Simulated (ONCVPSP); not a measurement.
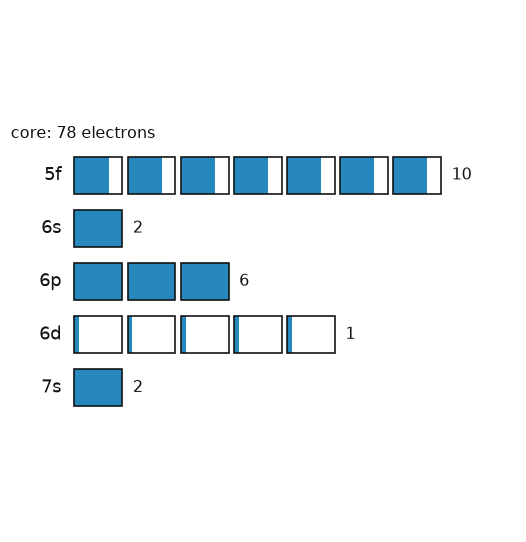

**Figure 1.** The valence shells of the reference configuration: a box for each of the 2l + 1 orbitals, shaded by the share of the shell that is filled, with the electron count at the right.

# Pseudopotential generation, with input and output: Es

Einsteinium (Es, Z = 99), core [Xe] 4f14 5d10, reference valence 5f10 6s2 6p6 6d1 7s2, valence charge 21. Computed at this level: ONCV potential, LDA (Perdew-Wang 92), scalar-relativistic, made with ONCVPSP 4.0.1.

### Input
```
# ATOM AND REFERENCE CONFIGURATION
# atsym  z   nc   nv     iexc    psfile
  Es 99.00   13    5  -001012      upf
#
#   n    l    f
    1    0    2.00
    2    0    2.00
    2    1    6.00
    3    0    2.00
    3    1    6.00
    3    2   10.00
    4    0    2.00
    4    1    6.00
    4    2   10.00
    4    3   14.00
    5    0    2.00
    5    1    6.00
    5    2   10.00
    5    3   10.00
    6    0    2.00
    6    1    6.00
    6    2    1.00
    7    0    2.00
#
# PSEUDOPOTENTIAL AND OPTIMIZATION
# lmax
    3
#
#   l,   rc,      ep,       ncon, nbas, qcut
    0    2.20    0.00    4    7    7.00
    1    1.55    0.00    4    7    4.60
    2    2.40    0.00    5    8    3.60
    3    1.10    0.00    4    9   10.80
#
# LOCAL POTENTIAL
# lloc, lpopt,  rc(5),   dvloc0
    3    5    1.10    0.00
#
# VANDERBILT-KLEINMAN-BYLANDER PROJECTORs
# l, nproj, debl
    0    2    3.30
    1    1    1.80
    2    2    0.90
    3    0    3.20
#
# MODEL CORE CHARGE
# icmod, fcfact, rcfact
    1    0.70    0.00
#
# LOG DERIVATIVE ANALYSIS
# epsh1, epsh2, depsh
   -4.00    5.00    0.02
#
# OUTPUT GRID
# rlmax, drl
    6.00    0.01
#
# TEST CONFIGURATIONS
# ncnf
    4
# nvcnf
#   n    l    f
    5
    5    3   11.00
    6    0    2.00
    6    1    6.00
    6    2    0.00
    7    0    2.00
#
    5
    5    3   11.00
    6    0    2.00
    6    1    6.00
    6    2    0.00
    7    0    1.00
#
    5
    5    3   11.00
    6    0    2.00
    6    1    6.00
    6    2    0.00
    7    0    0.00
#
    5
    5    3   10.00
    6    0    2.00
    6    1    6.00
    6    2    0.00
    7    0    2.00
#
```

Launched with:
```bash
oncvpsp.x < Es.dat > Es.out
```

### Output (extracts)
```
ONCVPSP  (Optimized Norm-Conservinng Vanderbilt PSeudopotential)
scalar-relativistic version 4.0.1

#   n    l    f        energy (Ha)
    1    0    2.00    -5.1184328E+03
    2    0    2.00    -9.8512178E+02
    2    1    6.00    -7.9385554E+02
    3    0    2.00    -2.5453555E+02
    3    1    6.00    -2.0240950E+02
    3    2   10.00    -1.6258461E+02
    4    0    2.00    -6.7637694E+01
    4    1    6.00    -5.0686004E+01
    4    2   10.00    -3.5530829E+01
    4    3   14.00    -2.0094706E+01
    5    0    2.00    -1.5640999E+01
    5    1    6.00    -1.0205397E+01
    5    2   10.00    -5.0311557E+00
    5    3   10.00    -3.3592822E-01
    6    0    2.00    -2.2947525E+00
    6    1    6.00    -1.0227602E+00
    6    2    1.00    -6.9216414E-02
    7    0    2.00    -1.8235914E-01

Reference configufation results
  iterations    30
  all-electron total energy (Ha)   -3.38144271D+04

Begin loop to  construct optimized pseudo wave functions
and semi-local pseudopoentials for all angular momenta

Calculating optimized projector #   1

 for l=   0

    Fraction of norm inside rc  0.976614
    Optimizing pswf for qcut=   7.01 a_B^-1,  ecut=  24.55 Ha
    Residual kinetic energy error=  7.08D-08 Ha

    Energy error per electron        Cutoff
         Ha          eV             Ha
         0.01000     0.27211       10.89
         0.00100     0.02721       14.60
         0.00010     0.00272       17.54
         0.00001     0.00027       19.90

Calculating optimized projector #   2

 for l=   0

    Fraction of norm inside rc  0.095746
    Optimizing pswf for qcut=   7.01 a_B^-1,  ecut=  24.55 Ha
    Residual kinetic energy error=  4.56D-08 Ha

    Energy error per electron        Cutoff
         Ha          eV             Ha
         0.01000     0.27211        8.76
         0.00100     0.02721       13.49
         0.00010     0.00272       16.93
         0.00001     0.00027       19.66

Calculating optimized projector #   1

 for l=   1

    Fraction of norm inside rc  0.509652
    Optimizing pswf for qcut=   4.59 a_B^-1,  ecut=  10.55 Ha
    Residual kinetic energy error=  2.06D-02 Ha

    Energy error per electron        Cutoff
         Ha          eV             Ha
         0.01000     0.27211       14.23
         0.00100     0.02721       51.71
         0.00010     0.00272       62.02
         0.00001     0.00027       82.66

   Wellstate for l =  2  n =  7
     eigenvalue =   0.8308
     asymptotic potential =   1.3308
     half-point radius =  4.2227

Calculating optimized projector #   1

 for l=   2

    Fraction of norm inside rc  0.363196
    Optimizing pswf for qcut=   3.59 a_B^-1,  ecut=   6.46 Ha
    Residual kinetic energy error=  5.89D-04 Ha

    Energy error per electron        Cutoff
         Ha          eV             Ha
         0.01000     0.27211        4.41
         0.00100     0.02721        6.10
         0.00010     0.00272        9.81
         0.00001     0.00027       21.39

Calculating optimized projector #   2

 for l=   2

    Fraction of norm inside rc  0.250067
    Optimizing pswf for qcut=   3.59 a_B^-1,  ecut=   6.46 Ha
    Residual kinetic energy error=  2.32D-03 Ha

    Energy error per electron        Cutoff
         Ha          eV             Ha
         0.01000     0.27211        5.25
         0.00100     0.02721        7.14
         0.00010     0.00272       13.02
         0.00001     0.00027       24.07

Calculating optimized projector #   1

 for l=   3

    Fraction of norm inside rc  0.580179
    Optimizing pswf for qcut=  10.79 a_B^-1,  ecut=  58.27 Ha
    Residual kinetic energy error=  5.11D-03 Ha

    Energy error per electron        Cutoff
         Ha          eV             Ha
         0.01000     0.27211       54.65
         0.00100     0.02721      146.48
         0.00010     0.00272      283.15
         0.00001     0.00027      360.85

Construct Vanderbilt / Kleinmman-Bylander projectors

B matrix Hermiticity error, ll=   0
   1   2    2.6170E-04

  Orthonormal projector coefficients  1.8624E+01  1.7720E+00

B matrix Hermiticity error, ll=   2
   1   2    6.9830E-05

  Orthonormal projector coefficients  8.8194E+00  4.9112E-01

Model core correction analysis
  based on d2Exc/dn_idn_j

d2excae - all-electron derivatives

   -1.526157D-02   -1.423741D-02   -1.036472D-02   -2.791707D-03
   -1.185308D-03
   -1.423731D-02   -1.968988D-02   -1.589310D-02   -4.033217D-03
   -1.327590D-03
   -1.036461D-02   -1.589306D-02   -1.742846D-02   -6.728645D-03
   -2.038968D-03
   -2.791684D-03   -4.033228D-03   -6.728721D-03   -4.308126D-03
   -1.764855D-03
   -1.185307D-03   -1.327596D-03   -2.039000D-03   -1.764897D-03
   -1.006267D-03

d2excps - pseudofunction derivatives with no core correction

   -2.886902D-02   -2.354101D-02   -1.419689D-02   -3.321921D-03
   -1.908996D-03
   -2.354110D-02   -2.370028D-02   -1.761421D-02   -4.496776D-03
   -1.695553D-03
   -1.419686D-02   -1.761418D-02   -1.916925D-02   -7.191146D-03
   -2.162783D-03
   -3.321914D-03   -4.496797D-03   -7.191238D-03   -4.403865D-03
   -1.795570D-03
   -1.909026D-03   -1.695580D-03   -2.162817D-03   -1.795612D-03
   -1.039277D-03

rms 2nd derivative error    4.076622E-03

Polynomial model core charge

d2excps - pseudofunction derivatives with core correction

   -1.641686D-02   -1.532183D-02   -1.125282D-02   -2.983556D-03
   -1.253896D-03
   -1.532179D-02   -1.713627D-02   -1.499937D-02   -4.152051D-03
   -1.218385D-03
   -1.125271D-02   -1.499928D-02   -1.765365D-02   -6.936946D-03
   -2.003330D-03
   -2.983535D-03   -4.152055D-03   -6.937026D-03   -4.347457D-03
   -1.774805D-03
   -1.253895D-03   -1.218387D-03   -2.003362D-03   -1.774847D-03
   -9.997813D-04

rms 2nd derivative error    7.391784E-04

Pseudoatom total energy -144.157411

Diagnostic tests using Vanderbilt-Kleinman-Bylander pseudopotentials
  1 or more projectors used as specified by nproj input data

   l    rcore       rmatch      e in        delta e   norm test  slope test

   0   2.2057229   2.2726934  -2.2947525   0.0000019   1.0002055   1.0001917
   0   2.2057229   2.2726934  -0.1823591   0.0000014   1.0000278   1.0000220

   1   1.5590788   1.6064158  -1.0227602  -0.0000105   0.9999992   1.0000277

   2   2.4127963   2.4860541  -0.0692164   0.0000007   1.0000294   1.0000272
   2   2.4127963   2.4860541   0.8307836  -0.0000015   1.0002356   1.0002356

   3   1.1020091   1.1354685  -0.3359282   0.0000461   1.0000128   0.9999584

 Testing for bound ghosts
   n   l    E NL Schr. Eq   E Basis Diag.   E Cutoff

       0                      -17.193059     39.33  WARNING - GHOST(-)
   1   0       -2.294751       -2.290974     39.33
   2   0       -0.182358       -0.164983     39.33

       1                       -5.625624     63.23  WARNING - GHOST(-)
   2   1       -1.022771       -1.021499     63.23

   3   2       -0.069216       -0.061895     59.01

 Testing for highly-localized positive-energy ghosts
       l    <radius>/rc     E Basis Diag.   E Cutoff

       2        0.283298        1.952544     59.01  WARNING - GHOST(+)

Test configuration 0

   n   l     f        eae           eps        diff
   1   0  2.0000-5118.43279517
   2   0  2.0000 -985.12177926
   2   1  6.0000 -793.85553926
   3   0  2.0000 -254.53554842
   3   1  6.0000 -202.40949734
   3   2 10.0000 -162.58461227
   4   0  2.0000  -67.63769429
   4   1  6.0000  -50.68600351
   4   2 10.0000  -35.53082851
   4   3 14.0000  -20.09470562
   5   0  2.0000  -15.64099900
   5   1  6.0000  -10.20539700
   5   2 10.0000   -5.03115566
   5   3 10.0000   -0.33592822   -0.33588213    4.61D-05
   6   0  2.0000   -2.29475254   -2.29475061    1.93D-06
   6   1  6.0000   -1.02276019   -1.02277065   -1.05D-05
   6   2  1.0000   -0.06921641   -0.06921573    6.80D-07
   7   0  2.0000   -0.18235914   -0.18235769    1.44D-06

    Total energies and differences
      AE_ref= -3.38144271D+04  AE_tst= -3.38144271D+04  dif=  0.00D+00
      PS_ref= -1.44157411D+02  PS_tst= -1.44157411D+02  dif=  4.26D-13
      PSP excitation error= -4.26D-13

Test configuration 1

   n   l     f        eae           eps        diff
   1   0  2.0000-5118.23771949
   2   0  2.0000 -984.91836841
   2   1  6.0000 -793.65252388
   3   0  2.0000 -254.32142091
   3   1  6.0000 -202.19530469
   3   2 10.0000 -162.37093389
   4   0  2.0000  -67.42494779
   4   1  6.0000  -50.47364062
   4   2 10.0000  -35.31850251
   4   3 14.0000  -19.88120105
   5   0  2.0000  -15.43117149
   5   1  6.0000   -9.99907726
   5   2 10.0000   -4.83220847
   5   3 11.0000   -0.17241175   -0.17047720    1.93D-03
   6   0  2.0000   -2.14799309   -2.14282284    5.17D-03
   6   1  6.0000   -0.90944588   -0.91142252   -1.98D-03
   7   0  2.0000   -0.15492160   -0.15488245    3.91D-05

    Total energies and differences
      AE_ref= -3.38144271D+04  AE_tst= -3.38146339D+04  dif= -2.07D-01
      PS_ref= -1.44157411D+02  PS_tst= -1.44360391D+02  dif= -2.03D-01
      PSP excitation error= -3.80D-03

Test configuration 2

   n   l     f        eae           eps        diff
   1   0  2.0000-5118.48820636
   2   0  2.0000 -985.16791347
   2   1  6.0000 -793.90208101
   3   0  2.0000 -254.57013007
   3   1  6.0000 -202.44400697
   3   2 10.0000 -162.61966152
   4   0  2.0000  -67.67380349
   4   1  6.0000  -50.72252324
   4   2 10.0000  -35.56738120
   4   3 14.0000  -20.12998563
   5   0  2.0000  -15.68016612
   5   1  6.0000  -10.24827940
   5   2 10.0000   -5.08180686
   5   3 11.0000   -0.42254428   -0.42045905    2.09D-03
   6   0  2.0000   -2.39985156   -2.39422307    5.63D-03
   6   1  6.0000   -1.16051650   -1.16226029   -1.74D-03
   7   0  1.0000   -0.35915101   -0.35897952    1.71D-04

    Total energies and differences
      AE_ref= -3.38144271D+04  AE_tst= -3.38143792D+04  dif=  4.79D-02
      PS_ref= -1.44157411D+02  PS_tst= -1.44105613D+02  dif=  5.18D-02
      PSP excitation error= -3.90D-03

Test configuration 3

   n   l     f        eae           eps        diff
   1   0  2.0000-5118.77580127
   2   0  2.0000 -985.45396920
   2   1  6.0000 -794.18815098
   3   0  2.0000 -254.85485059
   3   1  6.0000 -202.72871466
   3   2 10.0000 -162.90440994
   4   0  2.0000  -67.95873135
   4   1  6.0000  -51.00748760
   4   2 10.0000  -35.85233620
   4   3 14.0000  -20.41479350
   5   0  2.0000  -15.96522982
   5   1  6.0000  -10.53363368
   5   2 10.0000   -5.36771429
   5   3 11.0000   -0.70875168   -0.70657848    2.17D-03
   6   0  2.0000   -2.68863654   -2.68243436    6.20D-03
   6   1  6.0000   -1.44699475   -1.44842367   -1.43D-03

    Total energies and differences
      AE_ref= -3.38144271D+04  AE_tst= -3.38139111D+04  dif=  5.16D-01
      PS_ref= -1.44157411D+02  PS_tst= -1.43637370D+02  dif=  5.20D-01
      PSP excitation error= -3.98D-03

Test configuration 4

   n   l     f        eae           eps        diff
   1   0  2.0000-5118.72737097
   2   0  2.0000 -985.41743253
   2   1  6.0000 -794.15120851
   3   0  2.0000 -254.82996375
   3   1  6.0000 -202.70389137
   3   2 10.0000 -162.87921636
   4   0  2.0000  -67.93211102
   4   1  6.0000  -50.98045407
   4   2 10.0000  -35.82532087
   4   3 14.0000  -20.38906063
   5   0  2.0000  -15.93576191
   5   1  6.0000  -10.50047196
   5   2 10.0000   -5.32690461
   5   3 10.0000   -0.63163209   -0.63038653    1.25D-03
   6   0  2.0000   -2.59263507   -2.59170148    9.34D-04
   6   1  6.0000   -1.31609169   -1.31653768   -4.46D-04
   7   0  2.0000   -0.41172903   -0.41169187    3.72D-05

    Total energies and differences
      AE_ref= -3.38144271D+04  AE_tst= -3.38142377D+04  dif=  1.89D-01
      PS_ref= -1.44157411D+02  PS_tst= -1.43967809D+02  dif=  1.90D-01
      PSP excitation error= -1.78D-04
```

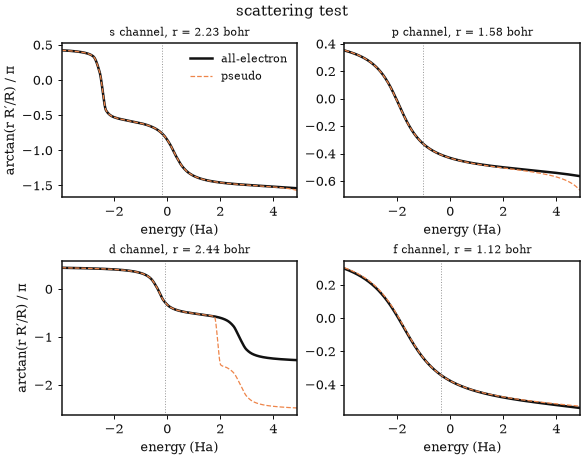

**Figure 2.** Unwrapped phase arctan(r R′/R) in units of π against energy, all-electron (solid) and pseudo (dashed); the pseudo phase is matched to the all-electron one at the reference energy. Here R(r) is the radial function. A near-vertical step is a level narrower than the spacing of the points behind the curves. The dotted line marks the reference energy of the channel.

- First channel to depart above its reference energy: the d channel: its phase error passes 0.05 rad 1.9 Ha above its reference energy, against 4.4 Ha for p.
- Ghost states: Going away from the reference energies, the phases part by more than π/2 in: d at about 1.9 Ha (above its reference energy, pseudo phase lower, at the flagged ghost). Such a step is either a state that only one of the two atoms has or an ordinary level shifted in energy. The separate test gives: GHOST(-) flagged for s at -467.8 eV, p at -153.1 eV; GHOST(+) flagged for d at 53.1 eV. The bound ghosts lie below the range of the plot.
- Range over which the phases agree within 0.05 rad: s: up to about 4.6 Ha; p: up to about 3.4 Ha; d: up to about 1.9 Ha; f: over the whole range drawn.

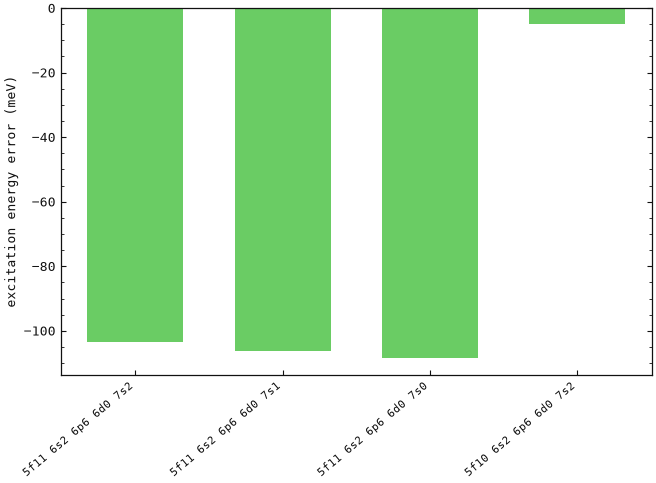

**Figure 3.** Errors, all-electron minus pseudo, of the energies of valence configurations relative to the unpolarised reference 5f10 6s2 6p6 6d1 7s2.

- Worst configuration: 5f11 6s2 6p6 6d0 7s0 (charge +2): the error is -108 meV on an all-electron energy of +14.04 eV relative to the reference, or 0.77 %.
- Errors in meV: 5f11 6s2 6p6 6d0 7s2: -103; 5f11 6s2 6p6 6d0 7s1: -106; 5f11 6s2 6p6 6d0 7s0: -108; 5f10 6s2 6p6 6d0 7s2: -4.8. The potential isn't sound: its ghost test gives GHOST(-) flagged for s at -467.8 eV, p at -153.1 eV; GHOST(+) flagged for d at 53.1 eV.

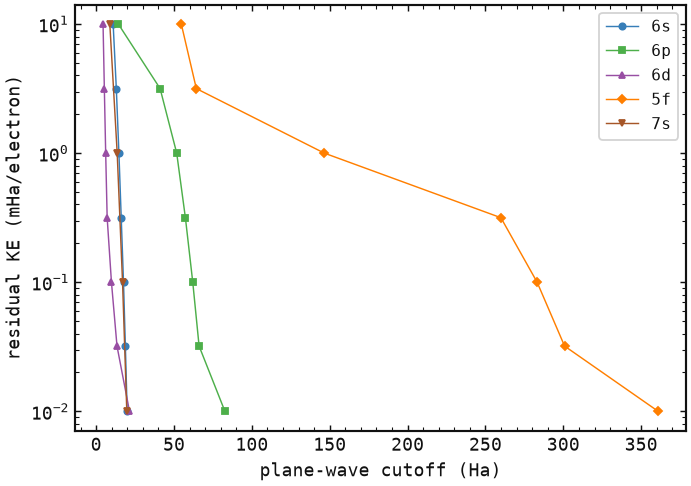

**Figure 4.** Residual kinetic energy of the pseudo-waves (the first of each channel, and further valence shells) beyond the plane-wave cutoff, as the generator prints it.

- Hardest wave at 1 mHa per electron: 5f, with rc = 1.10 bohr and qcut = 10.8 1/bohr. The optimisation minimises, but can't always remove, the kinetic energy above qcut²/2 = 58.3 Ha, and a larger rc would as a rule soften the wave at some cost in transferability.
- Cutoffs for 1 mHa per electron: 5f: 146 Ha; 6p: 52 Ha; 6s: 15 Ha; 7s: 13 Ha; 6d: 6.1 Ha.
- Cutoffs for the occupied states: 146 Ha for 1 mHa and 283 Ha for 0.1 mHa per electron. The first is set by 5f.

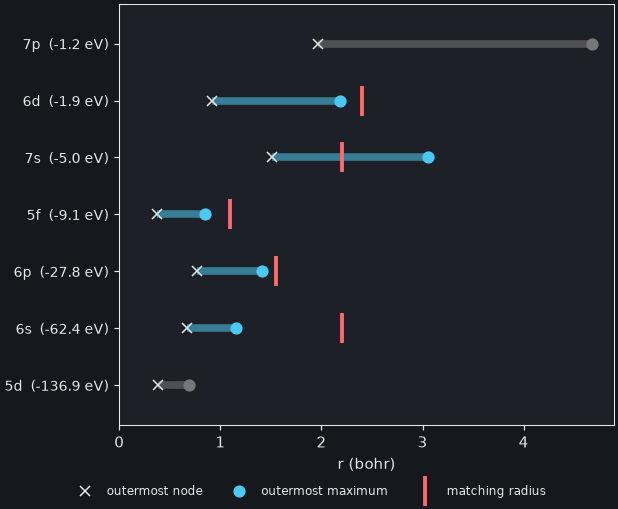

**Figure 5.** Outer shells of the all-electron reference atom: each bar runs from the outermost node (or the nucleus) to the outermost maximum of u(r); the tick is the radius chosen for the pseudo-wave. Shells without a tick have no pseudo-wave of their own. Levels, nodes and maxima are from ld1.x, scalar-relativistic.

- Radii against the shells: 6s: 2.20 bohr, outside the maximum; 6p: 1.55 bohr, outside the maximum; 5f: 1.10 bohr, outside the maximum; 7s: 2.20 bohr, between node and maximum; 6d: 2.40 bohr, outside the maximum.

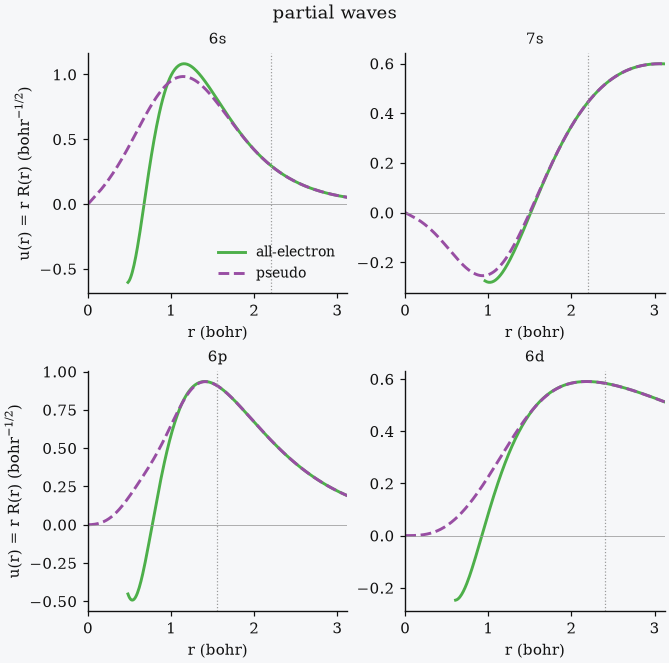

**Figure 6.** All-electron valence functions (solid) with their pseudo partners (dashed). Dotted lines mark the matching radii. The innermost oscillations of some all-electron curves aren't drawn. Pseudo-waves: 6s has no node; 7s has a node at about 1.5 bohr; 6p has no node; 6d has no node. A node in 7s is expected, since a lower shell of the same l is also in the valence and the two must stay orthogonal.

### Key numbers

- outcome: generated, with a ghost state
- cutoffs needed: 146 Ha and 283 Ha (the cutoffs at which the residual kinetic energy of the hardest occupied pseudo-wave falls to 1 and 0.1 mHa per electron)
- ghost test: GHOST(-) flagged for s at -467.8 eV, p at -153.1 eV; GHOST(+) flagged for d at 53.1 eV
- largest excitation error: -108 meV (all-electron minus pseudo) for 5f11 6s2 6p6 6d0 7s0, out of 4 test configurations
- rms error of d²Exc/dni dnj: 4.08 mHa without and 0.74 mHa with the model core
- clearest signs, in the scattering phases, of states that the all-electron atom lacks: d near 2.0 Ha
- range over which the phases arctan(r R′/R) at the test radius agree within 0.05 rad (a looser test near the poles than one of phase shifts): s: up to about 4.6 Ha; p: up to about 3.4 Ha; d: up to about 1.9 Ha; f: over the whole range computed
- hardware: 1 CPU thread, shared host
- wall time: 5 s

### Notes

The potential has a bound ghost state, so it can't be used as it stands.
